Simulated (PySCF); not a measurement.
## Energy and gradient calculation of CO₂

The run: energy and gradient calculation of CO₂, SMILES O=C=O. Method and program: HF/def2-SVP, RHF (PySCF 2.14.0).

The geometry comes from this level: PBE0-D4/def2-TZVP. Figures and captions count atoms from 1; the log counts them from 0 in places.

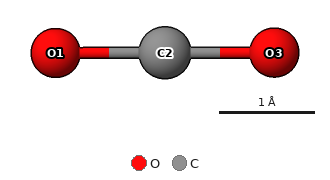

**Figure 1.** The structure as given in the input (ball-and-stick view, seen on its broad side; atoms are numbered from 1 in the order of the input). Bond lengths as drawn: C–O 1.16 Å.

Input file (calc.py)
```python
from pyscf import gto, scf

molecule = gto.M(
    atom='O 0.371620 -1.091900 0.088230; C 0.000120 0.000050 0.000070; O -0.371750 1.091850 -0.088290',
    basis='def2-svp',
    verbose=3,
    max_memory=1860,
    charge=0,
)

calc0 = scf.RHF(molecule)
calc0.conv_tol = 1e-10
calc0.kernel()
if not calc0.converged:
    calc0 = calc0.newton().run(calc0.mo_coeff, calc0.mo_occ)

e_final = calc0.e_tot
print('E(%s) = %.9f' % ('HF', e_final))
grad = calc0.nuc_grad_method().kernel()
calc0.analyze()
```

Machine: 1 thread of Intel Xeon @ 2.50GHz (Skylake/Cascade Lake), 189 GiB of memory available, shared host.

Launch command:
```bash
OMP_NUM_THREADS=1 python calc.py
```

Output
```
converged SCF energy = -187.485480668701
E(HF) = -187.485480669
--------------- RHF gradients ---------------
         x                y                z
0 O     0.0160965597    -0.0474139978     0.0038106548
1 C     0.0000723317     0.0000438584     0.0000404159
2 O    -0.0161688914     0.0473701393    -0.0038510708
----------------------------------------------
**** MO energy ****
MO #1   energy= -20.6466022086472  occ= 2
MO #2   energy= -20.6465320392217  occ= 2
MO #3   energy= -11.4694374814772  occ= 2
MO #4   energy= -1.51751735619333  occ= 2
MO #5   energy= -1.46603771837693  occ= 2
MO #6   energy= -0.787662174390858 occ= 2
MO #7   energy= -0.741125679061761 occ= 2
MO #8   energy= -0.718385908745458 occ= 2
MO #9   energy= -0.718385907606634 occ= 2
MO #10  energy= -0.543165131559106 occ= 2
MO #11  energy= -0.543165127833836 occ= 2
MO #12  energy= 0.209821306381659  occ= 0
MO #13  energy= 0.212459027228547  occ= 0
MO #14  energy= 0.212462400921755  occ= 0
MO #15  energy= 0.475755511456164  occ= 0
MO #16  energy= 0.599886208822382  occ= 0
MO #17  energy= 0.599886231174893  occ= 0
MO #18  energy= 0.705882207020588  occ= 0
MO #19  energy= 1.00188648110574   occ= 0
MO #20  energy= 1.04135039150883   occ= 0
MO #21  energy= 1.17614764574065   occ= 0
MO #22  energy= 1.17614766795265   occ= 0
MO #23  energy= 1.3779547093348    occ= 0
MO #24  energy= 1.37795479549642   occ= 0
MO #25  energy= 1.45426923459376   occ= 0
MO #26  energy= 1.47351711449247   occ= 0
MO #27  energy= 1.77641319308649   occ= 0
MO #28  energy= 1.7764131930865    occ= 0
MO #29  energy= 1.83671142011659   occ= 0
MO #30  energy= 1.85947529378825   occ= 0
MO #31  energy= 1.85947556102058   occ= 0
MO #32  energy= 2.89796481249487   occ= 0
MO #33  energy= 2.8979648124949    occ= 0
MO #34  energy= 3.03117197668135   occ= 0
MO #35  energy= 3.03117197668156   occ= 0
MO #36  energy= 3.14508412069208   occ= 0
MO #37  energy= 3.14508515606223   occ= 0
MO #38  energy= 3.24214509453275   occ= 0
MO #39  energy= 3.95174310572636   occ= 0
MO #40  energy= 3.95174340666648   occ= 0
MO #41  energy= 3.96461954423864   occ= 0
MO #42  energy= 4.28386430247794   occ= 0
 ** Mulliken atomic charges  **
charge of    0O =     -0.40081
charge of    1C =      0.80161
charge of    2O =     -0.40080
Dipole moment(X, Y, Z, Debye):  0.00072,  0.00033,  0.00039
```

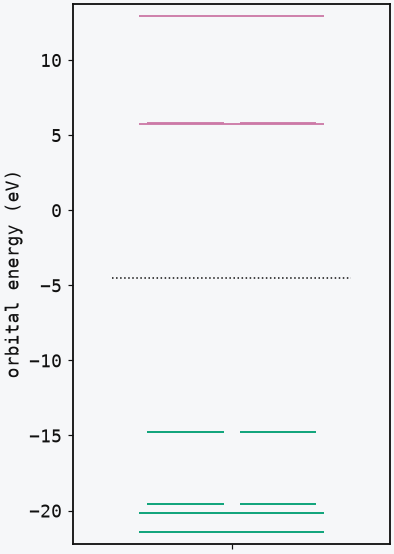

**Figure 2.** Orbital energies near the frontier; the dotted line parts filled from empty levels, and levels within 0.02 eV of each other stand side by side. Highest filled −14.78 eV, lowest empty 5.71 eV, 20.49 eV apart.

Key numbers

- outcome: converged
- total energy: −187.485481 hartree
- basis functions: 42
- largest force: 2.582 eV/Å
- HOMO: −14.78 eV
- LUMO: 5.71 eV
- dipole moment: 0.00 D
- wall time: 2.8 s
- peak memory: 0.12 GiB
